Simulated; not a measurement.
```sh
dft run in.yaml --threads 2 --pin off --events-out ev --progress --plain --max-ram 4352MiB
```

```yaml
crystal:
  periodic: [false, false, false]
  atoms:
    - {symbol: O, position_ang: [0.418631, -0.830529, 0.339875]}
    - {symbol: S, position_ang: [-0.456567, 0.441220, -0.013247]}
    - {symbol: H, position_ang: [-0.006641, -1.351087, 1.044169]}
    - {symbol: H, position_ang: [-0.466066, 0.344331, -1.368929]}
    - {symbol: H, position_ang: [0.510642, 1.396064, -0.001868]}
basis:
  gaussian: {orbitals: def2-TZVPP}
total_charge: 1
hamiltonian: {xc: {name: B3LYP}, dispersion: d4}
```

Describe the molecule in this file.

The species is H₃OS⁺. The point group is Cs. Coordination: 1 O bent; 1 S trigonal pyramidal.

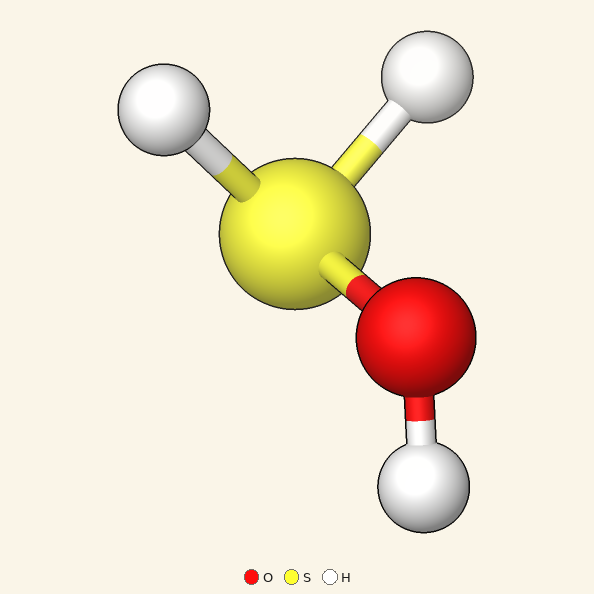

Time and hardware: a run of the B3LYP-D4/def2-TZVPP calculation behind this (5 atoms in its input) took 2 s on 2 threads of AMD EPYC. The host was shared, and the program was a development build.
